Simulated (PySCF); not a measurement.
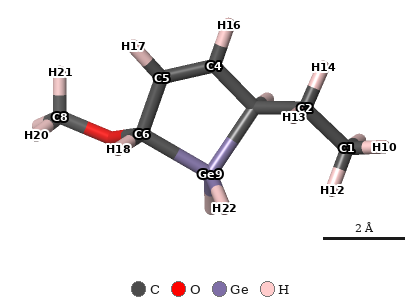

Figure 1. The structure (stick view, seen at a tilt; atoms are numbered from 1 in the order of the input). Sticks mark near contacts. Bond lengths as drawn: C–C 1.34 to 1.53 Å, C–Ge 1.98 Å, C–H 1.10 to 1.11 Å, C–O 1.39 to 1.41 Å and Ge–H 1.54 Å.

**Core-level calculation of C₇H₁₄GeO**

- system: C₇H₁₄GeO
- method: delta-SCF UKS SCAN, pcX-2 on the ionised atom, pcseg-1 elsewhere, spin-free X2C (PySCF 2.14.0)

It belongs to a series of runs on one base structure; here: constitutional isomer. Figures and captions count atoms from 1; the log counts them from 0 in places.

### Output
```
ground state, core basis on atom 0 (C), 240 functions
  cycle   1  E = -2444.11206918  |g| = 6.97e-01
  cycle   2  E = -2443.94691444  |g| = 1.10e+00
  cycle   3  E = -2444.22763183  |g| = 1.55e-01
  cycle   4  E = -2444.23190364  |g| = 5.96e-02
  cycle   5  E = -2444.23267274  |g| = 1.49e-02
  cycle   6  E = -2444.23272663  |g| = 6.38e-03
  cycle   7  E = -2444.23273628  |g| = 1.18e-03
  cycle   8  E = -2444.23273772  |g| = 9.49e-04
  cycle   9  E = -2444.23273620  |g| = 2.33e-04
  E(ground) = -2444.38491443 Eh
hole in C 1s of atom 0
  cycle   1  E = -2432.99639687  |g| = 1.50e+00
[... 11 cycles left out ...]
  E(ion) = -2433.70995866 Eh   <S^2> = 0.7680   hole on atom = 1.000   binding energy = 290.480 eV
ground state, core basis on atom 1 (C), 240 functions
[... 6 cycles left out ...]
  E(ground) = -2444.38557439 Eh
hole in C 1s of atom 1
[... 15 cycles left out ...]
  E(ion) = -2433.71194547 Eh   <S^2> = 0.7709   hole on atom = 1.000   binding energy = 290.444 eV
ground state, core basis on atom 2 (C), 240 functions
[... 6 cycles left out ...]
  E(ground) = -2444.38711930 Eh
hole in C 1s of atom 2
[... 15 cycles left out ...]
  E(ion) = -2433.72954451 Eh   <S^2> = 0.7771   hole on atom = 1.000   binding energy = 290.007 eV
ground state, core basis on atom 3 (C), 240 functions
[... 6 cycles left out ...]
  E(ground) = -2444.38770909 Eh
hole in C 1s of atom 3
[... 14 cycles left out ...]
  E(ion) = -2433.72437860 Eh   <S^2> = 0.8113   hole on atom = 1.000   binding energy = 290.164 eV
ground state, core basis on atom 4 (C), 240 functions
[... 6 cycles left out ...]
  E(ground) = -2444.38783682 Eh
hole in C 1s of atom 4
[... 12 cycles left out ...]
  E(ion) = -2433.73298068 Eh   <S^2> = 0.7899   hole on atom = 1.000   binding energy = 289.933 eV
ground state, core basis on atom 5 (C), 240 functions
[... 6 cycles left out ...]
  E(ground) = -2444.38937674 Eh
hole in C 1s of atom 5
[... 15 cycles left out ...]
  E(ion) = -2433.68634707 Eh   <S^2> = 0.7777   hole on atom = 1.000   binding energy = 291.244 eV
ground state, core basis on atom 6 (O), 240 functions
[... 6 cycles left out ...]
  E(ground) = -2444.41407908 Eh
hole in O 1s of atom 6
[... 12 cycles left out ...]
  E(ion) = -2424.64591980 Eh   <S^2> = 0.7639   hole on atom = 1.000   binding energy = 537.919 eV
ground state, core basis on atom 7 (C), 240 functions
[... 6 cycles left out ...]
  E(ground) = -2444.38662948 Eh
hole in C 1s of atom 7
[... 2 cycles left out ...]
  cycle   3  E = -2433.02697169  |g| = 9.68e-01
  cycle   4  E = -2433.40433177  |g| = 4.92e-01
  cycle   5  E = -2433.49490093  |g| = 1.73e-01
  cycle   6  E = -2433.50367053  |g| = 1.10e-01
  cycle   7  E = -2433.50978602  |g| = 2.17e-02
  cycle   8  E = -2433.50997027  |g| = 1.07e-02
  cycle   9  E = -2433.51003604  |g| = 3.57e-03
  cycle  10  E = -2433.51004313  |g| = 1.91e-03
  cycle  11  E = -2433.51004488  |g| = 7.19e-04
  cycle  12  E = -2433.51004496  |g| = 3.62e-04
  E(ion) = -2433.66076680 Eh   <S^2> = 0.7734   hole on atom = 1.000   binding energy = 291.866 eV
```

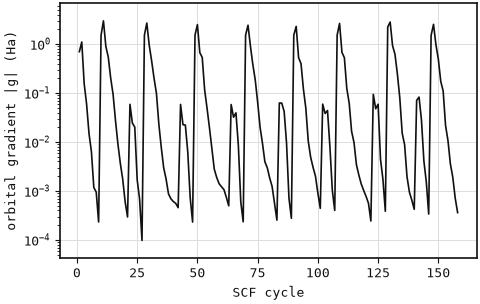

Figure 2. Convergence of the self-consistent field: orbital gradient |g| against the SCF cycle. All cycles printed in the log are drawn one after another.

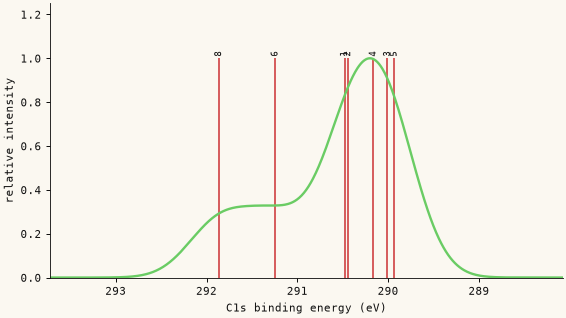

Figure 3. C1s binding energies by ΔSCF of the atoms computed, labelled by atom number, with a Gaussian envelope of 0.8 eV full width. They run from 289.93 eV (atom 5) to 291.87 eV (atom 8).

The run was set up as follows.

### The input
```
{"job": {"kind": "xps"}, "charge": 0, "multiplicity": 1}
C     -3.466807    -0.463990    -0.146716
C     -2.426400     0.642225    -0.094118
C     -1.084905     0.186369     0.479541
C     -0.073880     1.295575     0.601949
C      1.185195     1.158145     0.159607
C      1.631153    -0.144050    -0.462361
O      2.510334    -0.892635     0.350078
C      3.804392    -0.378239     0.428357
Ge    -0.084137    -1.124197    -0.613146
H     -4.433156    -0.094007    -0.521021
H     -3.637487    -0.897954     0.851704
H     -3.148013    -1.284032    -0.811126
H     -2.268479     1.055472    -1.105909
H     -2.812516     1.481101     0.513983
H     -1.263327    -0.242851     1.483829
H     -0.395257     2.238616     1.064217
H      1.898260     1.983949     0.264914
H      2.103594     0.041567    -1.449049
H      4.411325    -1.086833     1.009987
H      4.262474    -0.265702    -0.575224
H      3.846075     0.605755     0.933408
H     -0.616898    -1.142483    -2.061249
H     -0.017042    -2.553426    -0.055202
```

The first line tells a small driver script what to run in PySCF; the rest is the geometry in Å.

Command:
```bash
OMP_NUM_THREADS=1 python <driver script> task.json out
```

### Results in brief

| quantity | value |
| --- | --- |
| outcome | converged |
| hardware | 1 CPU thread, shared host |
| wall time | 5.1 min |
| peak memory | 1.1 GiB |

Hardware used: one thread of Arm Neoverse N1. The machine was shared with other jobs.
